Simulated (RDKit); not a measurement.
**extended Hückel run of CH4AlBO (SMILES [BH]1O[CH2][AlH]1)**

Aim: the charge distribution of CH4AlBO. The job is set up through a Python script.

The calculation is run with RDKit 2026.09.1.

### Step 1. The system as given

CH4AlBO: 8 atoms, total charge 0, spin state singlet. As SMILES, `[BH]1O[CH2][AlH]1`. The shape is that of a PBE0-D4/def2-TZVP optimisation.

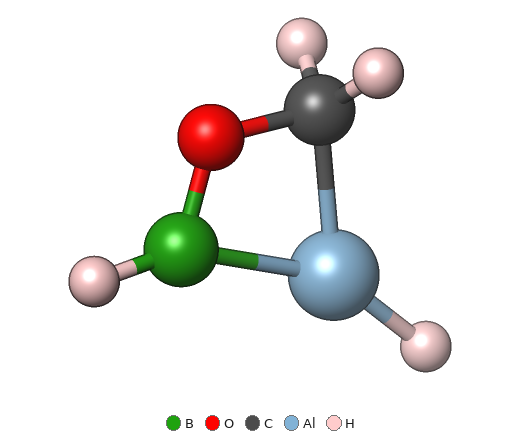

Viewed from a chosen angle; boron green, oxygen red, carbon dark grey, aluminium light blue, hydrogen pink.

### Step 2. The charge distribution at extended Hückel

File mol.xyz:

```xyz
8

B     -1.072300     0.609400    -0.752500
O      0.094100     1.140200    -0.316600
C      0.936000     0.178500     0.411100
Al    -0.459100    -1.226800     0.125200
H     -1.836000     1.303800    -1.358300
H      1.122100     0.583000     1.409800
H      1.899300     0.118800    -0.102800
H     -0.592000    -2.764000     0.528500
```

File ff.py:

```python
import json
import numpy as np
from rdkit import Chem
from rdkit.Chem import AllChem
from rdkit.Chem import rdDetermineBonds
from rdkit.Chem import rdEHTTools

molecule = Chem.MolFromXYZFile("mol.xyz")
symbols = [a.GetSymbol() for a in molecule.GetAtoms()]
start = molecule.GetConformer().GetPositions().copy()

ok, res = rdEHTTools.RunMol(molecule, keepOverlapAndHamiltonianMatrices=True)
if not ok:
    raise RuntimeError("the extended Hueckel run failed")
eps = np.array(res.GetOrbitalEnergies())
nel = res.numElectrons
homo = (nel + 1) // 2 - 1
print(f"{res.numOrbitals} orbitals, {nel} valence electrons, sum of one-electron energies {res.totalEnergy:.4f} eV")
for i in range(max(0, homo - 3), min(len(eps), homo + 4)):
    print(f"{i + 1:4d} {eps[i]:10.4f} eV", "(HOMO)" if i == homo else "(LUMO)" if i == homo + 1 else "")
q = np.array(res.GetAtomicCharges())
print("Mulliken charges:", " ".join(f"{a}{i + 1}={c:+.3f}" for i, (a, c) in enumerate(zip(symbols, q))))
op = res.GetReducedOverlapPopulationMatrix()
pairs = [(k, i, op[i * (i + 1) // 2 + k]) for i in range(len(symbols)) for k in range(i) if abs(op[i * (i + 1) // 2 + k]) > 0.1]
print("reduced overlap populations above 0.1")
for k, i, p in pairs:
    print(f"  {symbols[k]}{k + 1}-{symbols[i]}{i + 1} {p:7.3f}")
json.dump(dict(symbols=symbols, start=start.tolist(), energy=res.totalEnergy * 23.060548, homo=eps[homo], lumo=eps[homo + 1] if homo + 1 < len(eps) else None, orbital_energies=eps.round(4).tolist(), charges_mulliken=q.tolist(), bond_orders=[[k + 1, i + 1, round(p, 4)] for k, i, p in pairs], nel=nel), open("results.json", "w"))
```

The run is started by

```bash
$ python ff.py
```

Output:

```text
20 orbitals, 20 valence electrons, sum of one-electron energies -351.0706 eV
   7   -15.1198 eV
   8   -14.4088 eV
   9   -12.5183 eV
  10   -10.9164 eV (HOMO)
  11    -8.0471 eV (LUMO)
  12    -4.9919 eV
  13    -1.5269 eV
Mulliken charges: B1=+0.445 O2=-0.906 C3=-0.185 Al4=+1.220 H5=-0.228 H6=+0.024 H7=+0.024 H8=-0.394
reduced overlap populations above 0.1
  B1-O2   0.700
  B1-C3  -0.139
  O2-C3   0.504
  B1-Al4   0.716
  O2-Al4  -0.134
  C3-Al4   0.497
  B1-H5   0.775
  C3-H6   0.801
  C3-H7   0.801
  Al4-H8   0.641
```

Wall time 0.2 s (1 thread of Arm Neoverse V1, shared host).

Atomic charges (e):

```csv
atom,Mulliken
B1,+0.445
O2,-0.906
C3,-0.185
Al4,+1.220
H5,-0.228
H6,+0.024
H7,+0.024
H8,-0.394
```

### Step 3. Summary of results

Level: extended Hückel.

| quantity | value |
| --- | --- |
| sum of orbital energies | -12.90161 Eh |
| HOMO energy | -10.92 eV |
| LUMO energy | -8.05 eV |
| HOMO–LUMO gap | 2.87 eV |

Mulliken charges run from -0.91 on O2 to +1.22 on Al4.
